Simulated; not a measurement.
**C20H12 (per): levels of theory**

The task, for C20H12 (per): compare levels of theory; the runs are relaxing the atoms and single point.

Computed with an electronic-structure code (DFT custom functional, Gaussian basis def2-SVP, and further levels as typed in the inputs, unless a step's input says otherwise).

**1. The starting structure**

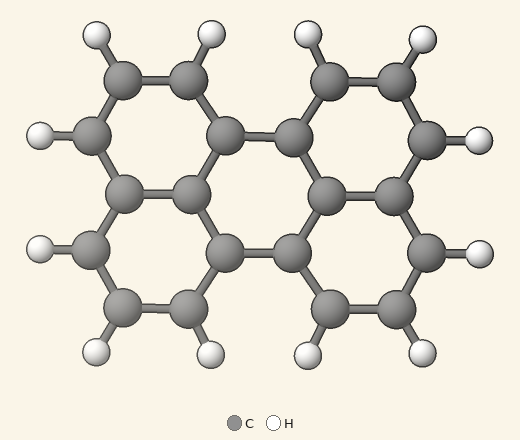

Start, viewed face on; carbon grey, hydrogen white.

Structure file:

```xyz
32

C     3.3041   -1.7825   -0.3390
C     3.7038   -0.5043   -0.0749
C     2.7982    0.5165    0.1465
C     3.2688    1.7949    0.4243
C     2.3947    2.8632    0.6370
C     1.0109    2.5965    0.5742
C     0.4832    1.3068    0.3097
C    -0.9365    1.0697    0.2732
C    -1.9299    2.0468    0.4903
C    -3.2878    1.7791    0.4300
C    -3.7149    0.5213    0.1512
C    -2.8053   -0.5308   -0.0788
C    -3.2828   -1.8183   -0.3119
C    -2.3872   -2.8623   -0.5377
C    -1.0185   -2.6194   -0.5033
C    -0.4793   -1.3265   -0.2289
C     0.9120   -1.0575   -0.1684
C     1.9282   -2.0428   -0.3805
C     1.4092    0.2492    0.1048
C    -1.4129   -0.2664   -0.0232
H     4.0150   -2.5709   -0.5119
H     4.8095   -0.3136   -0.0324
H     4.3426    2.0017    0.4594
H     2.7742    3.8363    0.8546
H     0.3692    3.4747    0.7763
H    -1.6345    3.0877    0.7015
H    -4.0184    2.5982    0.5885
H    -4.7894    0.3130    0.1178
H    -4.3396   -2.0007   -0.3629
H    -2.7637   -3.8757   -0.7630
H    -0.3767   -3.4622   -0.6887
H     1.6451   -3.0870   -0.6078
```

**2. Relaxing the atoms: C20H12 (per)**

Input file input.yaml:

```yaml
crystal:
  periodic: [false, false, false]
  atoms:
    - { symbol: C, position_ang: [3.30405628, -1.7824649, -0.33904503] }
    - { symbol: C, position_ang: [3.70375507, -0.50434388, -0.07485759] }
    - { symbol: C, position_ang: [2.79823259, 0.51645999, 0.14650182] }
    - { symbol: C, position_ang: [3.26881782, 1.79493135, 0.42434622] }
    - { symbol: C, position_ang: [2.39471318, 2.86320573, 0.63703034] }
    - { symbol: C, position_ang: [1.01091323, 2.5965364, 0.57422523] }
    - { symbol: C, position_ang: [0.48323367, 1.30675932, 0.30969953] }
    - { symbol: C, position_ang: [-0.9365065, 1.06969148, 0.27323716] }
    - { symbol: C, position_ang: [-1.92993785, 2.04679007, 0.49029245] }
    - { symbol: C, position_ang: [-3.28777513, 1.77914164, 0.43002969] }
    - { symbol: C, position_ang: [-3.71493944, 0.52132111, 0.15120877] }
    - { symbol: C, position_ang: [-2.80531417, -0.53076766, -0.07877083] }
    - { symbol: C, position_ang: [-3.28282792, -1.81829876, -0.31193022] }
    - { symbol: C, position_ang: [-2.38721914, -2.86233285, -0.53772325] }
    - { symbol: C, position_ang: [-1.01852271, -2.61943141, -0.5033065] }
    - { symbol: C, position_ang: [-0.47929594, -1.32650882, -0.22893286] }
    - { symbol: C, position_ang: [0.91197742, -1.05750762, -0.16839817] }
    - { symbol: C, position_ang: [1.92822798, -2.04283813, -0.38049609] }
    - { symbol: C, position_ang: [1.40915543, 0.24920699, 0.10482833] }
    - { symbol: C, position_ang: [-1.4128789, -0.26641885, -0.02316472] }
    - { symbol: H, position_ang: [4.01496148, -2.57093262, -0.51187415] }
    - { symbol: H, position_ang: [4.80951645, -0.31358728, -0.03236383] }
    - { symbol: H, position_ang: [4.34263946, 2.00174805, 0.45935947] }
    - { symbol: H, position_ang: [2.77420978, 3.83633069, 0.85457338] }
    - { symbol: H, position_ang: [0.36923493, 3.47470627, 0.77628788] }
    - { symbol: H, position_ang: [-1.63454784, 3.08766163, 0.70150087] }
    - { symbol: H, position_ang: [-4.01843764, 2.59818663, 0.58854331] }
    - { symbol: H, position_ang: [-4.78938437, 0.31297077, 0.11783088] }
    - { symbol: H, position_ang: [-4.33964937, -2.00068118, -0.36287104] }
    - { symbol: H, position_ang: [-2.76372657, -3.87572738, -0.76295841] }
    - { symbol: H, position_ang: [-0.37671079, -3.46219417, -0.68871996] }
    - { symbol: H, position_ang: [1.64508295, -3.08696708, -0.60776454] }
basis:
  gaussian: { orbitals: def2-SVP }
hamiltonian:
  xc: { name: B3LYP }
relax:
  f_tol: 0.015
  max_steps: 80
output:
  orbitals: {}
```

Started as:

```bash
$ dft run input.yaml --threads 8 --pin off --max-ram 20480MiB --backend cpu --events-out ev --progress --plain --runs-dir out
```

Standard output:

```text
Warning: RAYON_NUM_THREADS=8 ignored (pool sized by the plan → 8); use --threads N
The last accepted step is kept in <dir> (removed where the run ends without a failure and the disk answers)
Engine: dft, x86_64-unknown-linux-gnu
Functional definition: B3LYP
  parameter a0 = 0.2
  parameter ax = 0.72
  parameter ac = 0.81
  exchange = (1 - a0 - ax)*slater_x + ax*b88_x + a0*exact_x
  correlation = (1 - ac)*vwn_rpa_c + ac*lyp_c
4017 factors; integrals over basis functions are off by at most 3.8e-4 eV
mean field evaluation 1: about -20903.9269 eV, gradient 7.7e1 eV
mean field evaluation 2: about -20905.2547 eV, gradient 7.7e1 eV
mean field evaluation 4: about -20920.9340 eV, gradient 8.8e0 eV
mean field evaluation 8: about -20921.2767 eV, gradient 3.9e-1 eV
mean field evaluation 16: about -20921.2771 eV, gradient 2.5e-4 eV
mean field -20921.27707484 eV, -768.8427515495 hartree, gradient 3.2e-5 eV, S^2 0.000000; 0 other end points of the search recorded, 0 dependent functions left out
the calculation of the forces begins
reference -20921.27744566 eV, -768.8427651767 hartree; 66, 66 occupied and 274, 274 virtual orbitals, 4017 factors
relax step   1: F+E_penalty+E_count = -20921.27707484 eV  Δ(F+E_penalty+E_count) = +0.000e0 eV  max|allowed force component| = 3.404e0 eV/Å  Δτ_max = 0.0000 Å  (32 SCF iters, accepted)
these checks for a lower state are left out or cut short: starts, cluster_reference, orbital_swaps, neighbouring_geometries, increment
4017 factors; integrals over basis functions are off by at most 6.1e-4 eV
mean field -20921.66295834 eV, -768.8569325066 hartree, gradient 1.9e-5 eV, S^2 0.000000; 0 other end points of the search recorded, 0 dependent functions left out
the calculation of the forces begins
reference -20921.66332882 eV, -768.8569461213 hartree; 66, 66 occupied and 274, 274 virtual orbitals, 4017 factors
relax step   2: F+E_penalty+E_count = -20921.66295834 eV  Δ(F+E_penalty+E_count) = -3.859e-1 eV  max|allowed force component| = 1.515e0 eV/Å  Δτ_max = 0.0511 Å  (34 SCF iters, accepted)
these checks for a lower state are left out or cut short: starts, cluster_reference, orbital_swaps, neighbouring_geometries, increment
4017 factors; integrals over basis functions are off by at most 6.6e-4 eV
mean field evaluation 32: about -20921.7356 eV, gradient 1.1e-5 eV
mean field -20921.73564551 eV, -768.8596037106 hartree, gradient 1.2e-5 eV, S^2 0.000000; 0 other end points of the search recorded, 0 dependent functions left out
the calculation of the forces begins
reference -20921.73601596 eV, -768.8596173245 hartree; 66, 66 occupied and 274, 274 virtual orbitals, 4017 factors
relax step   3: F+E_penalty+E_count = -20921.73564551 eV  Δ(F+E_penalty+E_count) = -7.269e-2 eV  max|allowed force component| = 1.541e-1 eV/Å  Δτ_max = 0.0319 Å  (34 SCF iters, accepted)
these checks for a lower state are left out or cut short: starts, cluster_reference, orbital_swaps, neighbouring_geometries, increment
4017 factors; integrals over basis functions are off by at most 6.5e-4 eV
mean field -20921.73813382 eV, -768.8596951545 hartree, gradient 1.7e-5 eV, S^2 0.000000; 0 other end points of the search recorded, 0 dependent functions left out
the calculation of the forces begins
reference -20921.73850435 eV, -768.8597087710 hartree; 66, 66 occupied and 274, 274 virtual orbitals, 4017 factors
relax step   4: F+E_penalty+E_count = -20921.73813382 eV  Δ(F+E_penalty+E_count) = -2.488e-3 eV  max|allowed force component| = 1.329e-2 eV/Å  Δτ_max = 0.0121 Å  (34 SCF iters, accepted)
4017 factors; integrals over basis functions are off by at most 6.5e-4 eV
mean field -20921.73813382 eV, -768.8596951545 hartree, gradient 1.7e-5 eV, S^2 0.000000; 1 other end points of the search recorded, 0 dependent functions left out
the calculation of the forces begins
reference -20921.73850435 eV, -768.8597087710 hartree; 66, 66 occupied and 274, 274 virtual orbitals, 4017 factors
Total energy: -20921.73850435 eV, -768.8597087710 hartree
Atom 0 at     3.290884    -1.807696    -0.339396 Å, force    -0.001050    -0.004660    -0.002492 eV/Å
Atom 1 at     3.748092    -0.535374    -0.072081 Å, force     0.001079     0.001380     0.000313 eV/Å
Atom 2 at     2.829033     0.524558     0.151214 Å, force     0.001271     0.001533    -0.005088 eV/Å
Atom 3 at     3.287047     1.840893     0.426051 Å, force     0.000542     0.000233     0.000690 eV/Å
Atom 4 at     2.385104     2.860906     0.639637 Å, force     0.000601     0.000816    -0.005785 eV/Å
Atom 5 at     1.000578     2.607590     0.586765 Å, force     0.004449    -0.004467     0.002791 eV/Å
Atom 6 at     0.492499     1.336320     0.323048 Å, force    -0.004053     0.008324    -0.002565 eV/Å
Atom 7 at    -0.959862     1.065976     0.269622 Å, force     0.002983     0.004446    -0.003295 eV/Å
Atom 8 at    -1.908468     2.064880     0.484371 Å, force    -0.000454    -0.007194    -0.001590 eV/Å
Atom 9 at    -3.291348     1.802644     0.433335 Å, force    -0.003313     0.004316    -0.003155 eV/Å
Atom 10 at    -3.748546     0.530815     0.163781 Å, force     0.002044    -0.007998     0.003227 eV/Å
Atom 11 at    -2.829425    -0.528724    -0.062142 Å, force    -0.009582     0.008377    -0.004117 eV/Å
Atom 12 at    -3.287821    -1.844812    -0.337100 Å, force     0.005249    -0.003282    -0.000795 eV/Å
Atom 13 at    -2.385693    -2.864398    -0.552081 Å, force    -0.004013    -0.002542    -0.001144 eV/Å
Atom 14 at    -1.001243    -2.610687    -0.502082 Å, force     0.001763     0.005809    -0.000646 eV/Å
Atom 15 at    -0.492816    -1.339612    -0.237526 Å, force    -0.008198    -0.013290     0.000053 eV/Å
Atom 16 at     0.959212    -1.069678    -0.182356 Å, force     0.008705    -0.002269    -0.003932 eV/Å
Atom 17 at     1.907940    -2.069187    -0.393976 Å, force     0.001036     0.005666     0.004555 eV/Å
Atom 18 at     1.416646     0.261752     0.097079 Å, force    -0.009699    -0.002338     0.003355 eV/Å
Atom 19 at    -1.417099    -0.265405    -0.010583 Å, force     0.010352     0.003902     0.011312 eV/Å
Atom 20 at     3.997064    -2.623725    -0.511408 Å, force     0.003516    -0.000469    -0.000828 eV/Å
Atom 21 at     4.819518    -0.323327    -0.028568 Å, force    -0.001047     0.000852     0.001206 eV/Å
Atom 22 at     4.363296     2.028376     0.463402 Å, force    -0.001371    -0.001433     0.002981 eV/Å
Atom 23 at     2.736575     3.873964     0.850599 Å, force     0.001067     0.000052    -0.000826 eV/Å
Atom 24 at     0.321875     3.442904     0.759365 Å, force     0.000636    -0.003434     0.002786 eV/Å
Atom 25 at    -1.590242     3.085067     0.699368 Å, force     0.002326    -0.005678     0.002308 eV/Å
Atom 26 at    -3.997517     2.617686     0.609938 Å, force    -0.003904     0.001808    -0.003748 eV/Å
Atom 27 at    -4.819903     0.318157     0.121027 Å, force     0.001427     0.000796     0.002467 eV/Å
Atom 28 at    -4.364028    -2.032599    -0.373861 Å, force     0.001338     0.001942     0.000806 eV/Å
Atom 29 at    -2.736924    -3.877650    -0.762330 Å, force    -0.002488    -0.000591    -0.001972 eV/Å
Atom 30 at    -0.322838    -3.445670    -0.677758 Å, force    -0.000698     0.004567     0.001684 eV/Å
Atom 31 at     1.589461    -3.089297    -0.609036 Å, force    -0.000518     0.004826     0.001443 eV/Å
Dipole moment:     0.000015    -0.000180     0.000430 e Å
```

Run time: 44 s. Hardware: 8 threads of Intel Xeon 6975P-C (Granite Rapids), shared host; peak memory 2.8 GiB.

Step by step:

```csv
step,E - E(step 1) (eV),largest force component (eV/Å)
1,0.0000,3.4043
2,-0.3859,1.5154
3,-0.4586,0.1541
4,-0.4611,0.0133
```

Step 1 is the start.

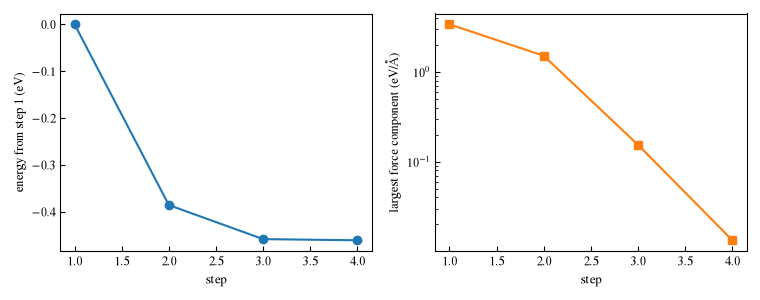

Energy and largest force along the relaxation.

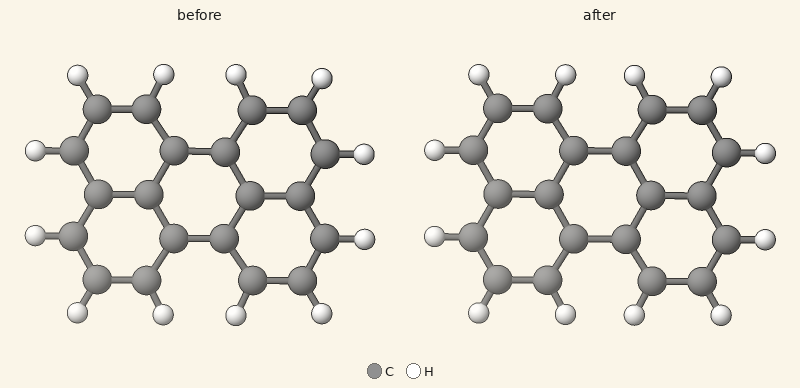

The structure before (left) and after (right) the relaxation, drawn at the same scale.

Before: Bond lengths (14 of 36 bonds, heavy atoms first): C1–C2 1.365 Å, C2–C3 1.382 Å, C3–C4 1.390 Å, C4–C5 1.397 Å, C5–C6 1.411 Å, C6–C7 1.418 Å, C7–C8 1.440 Å, C8–C9 1.410 Å, C9–C10 1.385 Å, C10–C11 1.357 Å, C11–C12 1.410 Å, C12–C13 1.393 Å, C13–C14 1.394 Å, C14–C15 1.391 Å. Angles (14 of 60 angles, heavy atoms first): C1–C2–C3 122.0°, C2–C1–C18 117.9°, C2–C3–C4 119.3°, C2–C3–C19 119.9°, C4–C3–C19 120.8°, C3–C4–C5 121.5°, C4–C5–C6 117.6°, C5–C6–C7 123.0°, C6–C7–C8 121.4°, C6–C7–C19 117.5°, C8–C7–C19 121.1°, C7–C8–C9 125.2°, C7–C8–C20 118.8°, C9–C8–C20 116.0°.

After: Bond lengths (14 of 36 bonds, heavy atoms first): C1–C2 1.378 Å, C2–C3 1.421 Å, C3–C4 1.421 Å, C4–C5 1.378 Å, C5–C6 1.409 Å, C6–C7 1.394 Å, C7–C8 1.478 Å, C8–C9 1.394 Å, C9–C10 1.408 Å, C10–C11 1.378 Å, C11–C12 1.421 Å, C12–C13 1.420 Å, C13–C14 1.378 Å, C14–C15 1.408 Å. Angles (14 of 60 angles, heavy atoms first): C1–C2–C3 120.3°, C2–C1–C18 120.3°, C2–C3–C4 120.9°, C2–C3–C19 119.6°, C4–C3–C19 119.6°, C3–C4–C5 120.3°, C4–C5–C6 120.3°, C5–C6–C7 122.0°, C6–C7–C8 122.1°, C6–C7–C19 118.5°, C8–C7–C19 119.3°, C7–C8–C9 122.1°, C7–C8–C20 119.3°, C9–C8–C20 118.5°.

(Continued in part 2 of 2.)
